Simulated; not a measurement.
**RuRh2: from a guess to a relaxed structure**

Where does this trial cell of RuRh2 go when cell and atoms are let free, and does the end survive a random kick?

Program: an electronic-structure code. Level of theory: DFT PBE, scalar-relativistic, plane waves, PAW. These are calculated values, not measurements.

1 further run of the same task is left out (it didn't finish).

## Step 1: The system as given

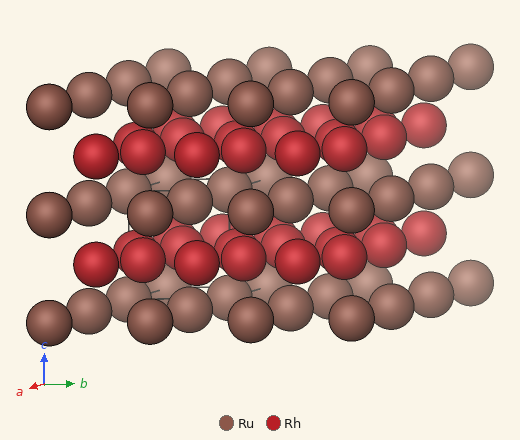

Start, viewed slightly off an axis; ruthenium brown, rhodium red. 3×3×2 cells are drawn. Atoms on the faces are drawn again on the opposite ones.

Coordinates:

```cif
data_structure
_symmetry_space_group_name_H-M 'P6/mmm'
_symmetry_Int_Tables_number 191
_cell_length_a 3.4348
_cell_length_b 3.4348
_cell_length_c 3.6859
_cell_angle_alpha 90.000
_cell_angle_beta 90.000
_cell_angle_gamma 120.000
_cell_volume 37.66
loop_
_atom_site_label
_atom_site_type_symbol
_atom_site_symmetry_multiplicity
_atom_site_Wyckoff_symbol
_atom_site_fract_x
_atom_site_fract_y
_atom_site_fract_z
_atom_site_occupancy
Ru1 Ru 1 a 0.00000 0.00000 0.00000 1
Rh1 Rh 2 d 0.33333 0.66667 0.50000 1
```

The cell is invented: species swapped into a database cell of DySi2 (P6/mmm, No. 191), with Ru on the Dy sites and Rh on the Si sites. Lengths come from tabulated atomic sizes and are only a guess.

## Step 2: The guess as it stands, on a coarse mesh

The input, input.yaml:

```yaml
crystal:
  lattice:
    - [3.43478787, 0.0, 0.0]
    - [-1.71739393, 2.97461355, 0.0]
    - [0.0, 0.0, 3.68589521]
  atoms:
    - { symbol: Ru, position: [0.0, 0.0, 0.0] }
    - { symbol: Rh, position: [0.33333333, 0.66666667, 0.5] }
    - { symbol: Rh, position: [0.66666667, 0.33333333, 0.5] }
basis:
  ecutwfc: 420
kpoints:
  mp_grid: { grid: [6, 6, 6] }
hamiltonian:
  xc: pbe
scf:
  occupations: { method: gaussian, width: 0.1 }
  lower_state_search: "off"
output:
  forces: true
  stress: true
  eigenvalues: true
```

The run is started by

```console
dft run input.yaml --threads 1 --pin off --max-ram 2560MiB --backend cpu --events-out ev --progress --plain --runs-dir out
```

Standard output, cut to the lines that bear on the results:

```text
Warning: RAYON_NUM_THREADS=1 ignored (pool sized by the plan → 1); use --threads N
[...]
Pseudopotentials: kind: paw
Pseudopotential: Ru, paw, valence charge 16, recommended cutoff 420 eV (normal), Ru.paw
Pseudopotential: Rh, paw, valence charge 17, recommended cutoff 420 eV (normal), Rh.paw
Functional definition: PBE
[...]
Crystal: 3 atoms, lattice volume = 37.659 Å³
Basis set: ecut = 420 eV, 733 PW (Γ), exchange–correlation on 48×48×50 points (8 copies of the dense FFT grid, shifted against one another)
Bands: 30, of which v1, the nominal top of the filled ones, is band 25 counted from 1 (24 counted from 0)
Symmetry: 24 space group operations
Space group: P6/mmm (ITA 191), of the structure as read, at distance tolerance 3.4e-5 Å
[...]
SCF iter   6: F=-18674.200102 eV  HF=-18674.200102 eV  |F-HF|=3.53e-8  |Δ(HF+E_count)|=   5.47e-8  Δρ=1.80e-5  dr2=8.35e-8  ethr=2.00e-10  ⟨swp⟩=4.1  Hψ=3301  notcnv=0
[...]
SCF converged after 6 iterations
Free energy (F): -18674.200102 eV
[...]
E sigma→0 (E₀):  -18674.185180 eV
Entropy (-TS):   -0.029843 eV (-9.948 meV/atom)
Fermi energy:    25.938065 eV
[...]
--- Forces (eV/Å), atoms counted from 1 ---
  atom   1  Ru    -0.00000000     0.00000000     0.00000000
  atom   2  Rh    -0.00000000     0.00000000     0.00000000
  atom   3  Rh     0.00000000    -0.00000000     0.00000000
[...]
--- Stress (GPa, compression-positive) ---
      206.503568       0.000000       0.000000
        0.000000     206.503568       0.000000
        0.000000       0.000000      28.003757
  P = ⅓ Tr σ = 147.0036 GPa (1470.036 kbar)
--- Band table (eV; the first three rows and the last of 28) ---
[...]
```

Wall time 1.6 s (1 thread of Arm Neoverse V1, shared host); peak memory 0.3 GiB.

From the probe: pressure 147.0 GPa, largest force 0.00 eV/Å, gap on this mesh none (metal). A cheap, loose relaxation comes first.

(Continued in part 2 of 4.)
